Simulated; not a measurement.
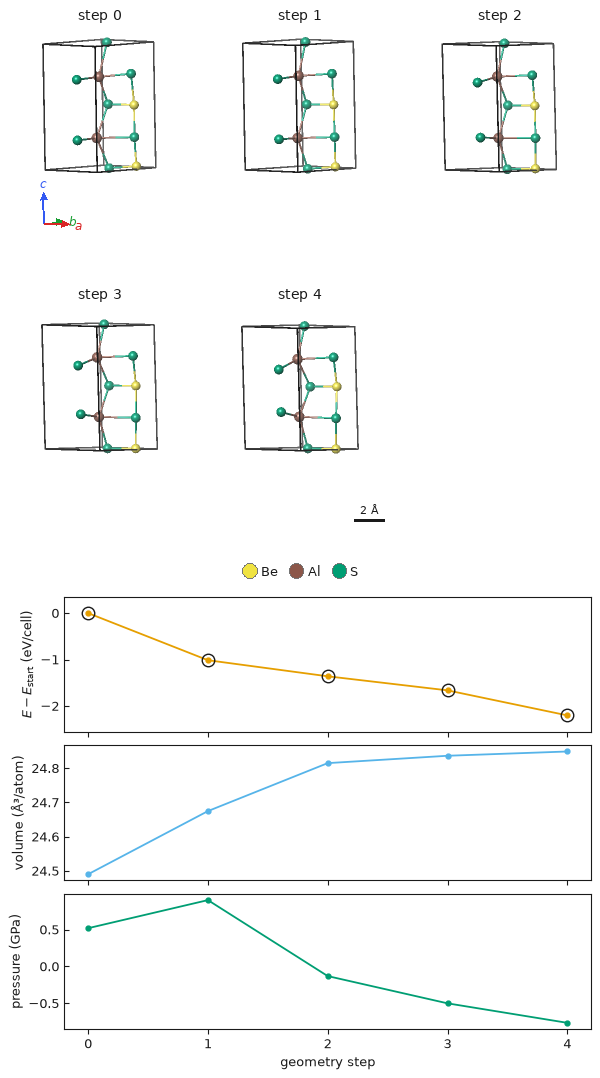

Frames of a relaxation of crystalline BeAlS3 (a generated structure, set up in P1) (coarse preliminary run), marked on the history of the run. Style: ball-and-stick. Shown: the cell of the calculation, from a free direction.

All numbers below come from an electronic-structure code, DFT PBE, scalar-relativistic, plane waves, PAW. Set-up: plane-wave cutoff 420 eV; k-point mesh 6 × 4 × 4; occupations gaussian; smearing width 0.2 eV; no spin polarisation; cell and atoms relaxed; force threshold 0.025 eV/Å; at most 60 steps.

Describe the path.

Answer. The run was cut off at its time limit before the relaxation converged, so the last structure is only a point on the way. The largest move relative to the cell is that of an S atom, 0.63 Å roughly along [0 1 −2]. By element the largest moves are S 0.63 Å, Be 0.28 Å, Al 0.20 Å. The drawn cell changes as follows: a 4.333 → 4.614 Å (+6.5 %), b 6.652 → 6.514 Å (−2.1 %), c 8.498 → 8.289 Å (−2.5 %), α 90.2° → 93.9°, β 91.2° → 89.8°, γ 89.5° → 89.3°; the volume changes by +1.5 %. Among the contacts that change: S–S 4.104 → 2.877 Å, Al–S 2.201 → 2.514 Å, Al–S 2.177 → 2.407 Å, Be–S 1.906 → 2.122 Å. Among the angles between lasting bonds that change: Al–S–Al 115.7° → 133.9°, S–Al–S 115.7° → 133.9°, Be–S–Be 170.8° → 154.1°. The space group stays P1 (No. 1). The energy falls by 2.202 eV per cell of the calculation in 4 geometry steps. Largest force component: 2.6 eV/Å at the start, 1.4 eV/Å at the end. Pressure: 0.52 GPa at the start and −0.76 GPa at the end. Cost: 4.9 min on 1 thread of Intel(R) Xeon(R) Platinum 8259CL CPU @ 2.50GHz (Skylake/Cascade Lake) (shared host), peak memory 0.68 GiB. From step 0 to 1: an S atom moves most (0.19 Å), volume +0.8 %, energy −1.014 eV per cell of the calculation. From step 1 to 2: an S atom moves most (0.20 Å), volume +0.6 %, energy −0.346 eV per cell of the calculation. From step 2 to 3: an S atom moves most (0.20 Å), energy −0.303 eV per cell of the calculation. From step 3 to 4: an S atom moves most (0.20 Å), energy −0.539 eV per cell of the calculation.
